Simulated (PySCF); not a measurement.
**AlH3: density, localisation and related maps**

Input

```
{"job": {"kind": "sp", "xc": "B3LYP", "basis": "ma-def2-TZVP", "d3": "d3bj", "grid": 2}, "charge": 0, "multiplicity": 1}
Al     0.010115     0.004634    -0.022971
H     -0.948515    -1.259702     0.082243
H     -0.591662     1.471270     0.101120
H      1.570596    -0.197551    -0.252309
```

Run with:

```sh
OMP_NUM_THREADS=1 python redox_run.py task.json out
```

Geometry: PBE0-D3(BJ)/ma-def2-SVP.

Computed with DFT single point, gas phase, functional B3LYP in PySCF.

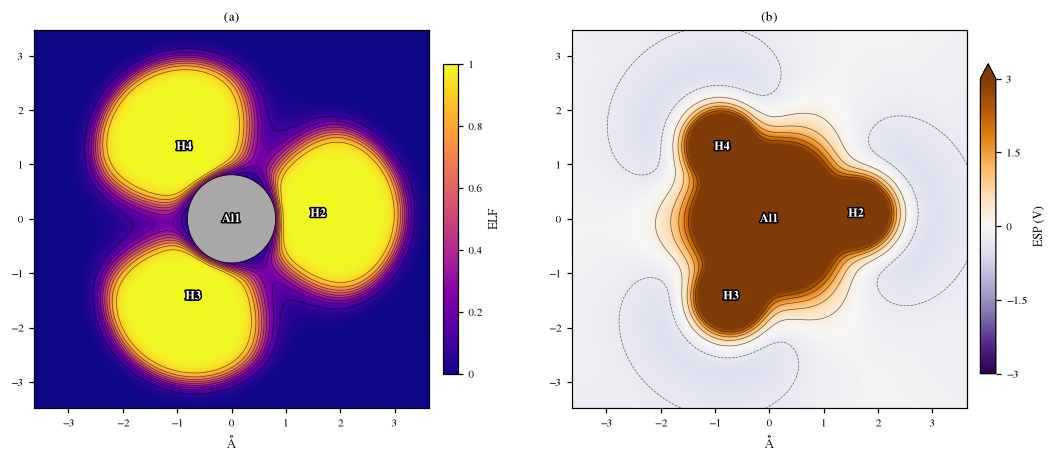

Figure 1. (a) ELF; (b) molecular electrostatic potential on the molecular plane. Grey discs cover the atomic cores in the ELF map.

> Interpret the plot.

Atoms in the plane: Al and H.
Al–H (1.59 Å): the ELF climbs to about 1 towards the hydrogen.
In this plane, outside the dense part of the molecule, the potential is most negative (−0.4 V) near H2, H3 and H4.

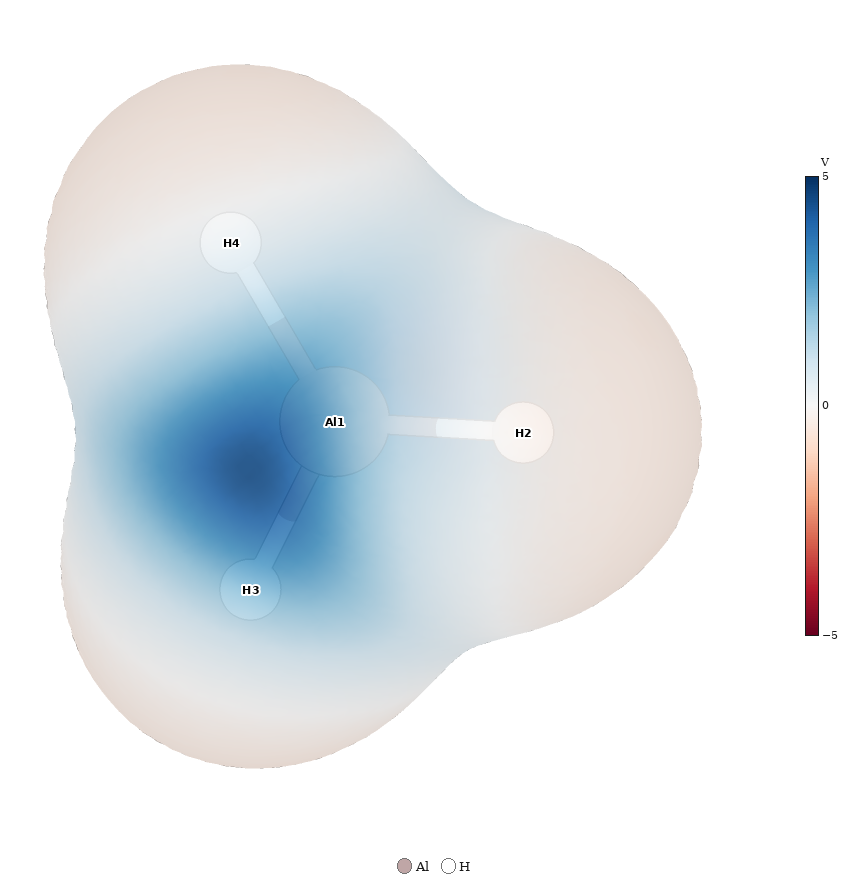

Figure 2. The electrostatic potential painted on the density surface at 0.002 e/bohr³, seen at a tilt; red is negative and blue positive.

> Which sites attract a positive test charge, and which a negative one?

A positive charge is drawn to the negative regions and a negative charge to the positive ones. The most negative region (about −0.4 V) lies over H2, H3 and H4, the most positive (about +4.4 V) over Al1.

Timing: the PySCF run behind this (4 atoms in its input) took 0.89 s on one thread of Arm Neoverse V1, with a peak memory of 0.46 GiB. The host was shared with other jobs.
